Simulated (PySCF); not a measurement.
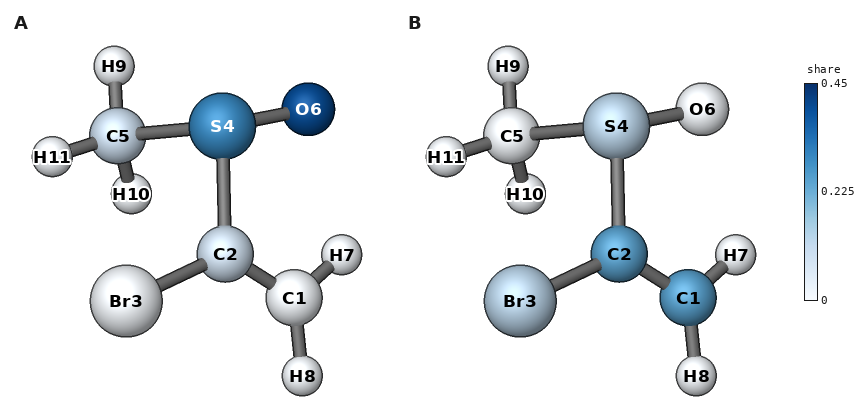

Each panel colours the atoms by their Löwdin share in one orbital (up to four of the largest shares; other atoms are shown as zero). Geometry: a distorted geometry made from a computed GFN2-xTB structure, not a minimum. Computed with CAM-B3LYP/def2-SVPD (PySCF 2.14.0).

> The panels show the HOMO, LUMO, in some order. Which is which?

A: HOMO, −8.61 eV; O6 0.40, S4 0.30, C5 0.09, C2 0.08
B: LUMO, 0.32 eV; C1 0.25, C2 0.25, S4 0.12, Br3 0.12

Timing: the TDDFT CAM-B3LYP/def2-SVPD run behind this (11 atoms in its input) took 62 s (wall time) on one thread of Intel Xeon Platinum 8259CL, with a peak memory of 0.92 GiB. The host was shared with other jobs, which can slow a run.
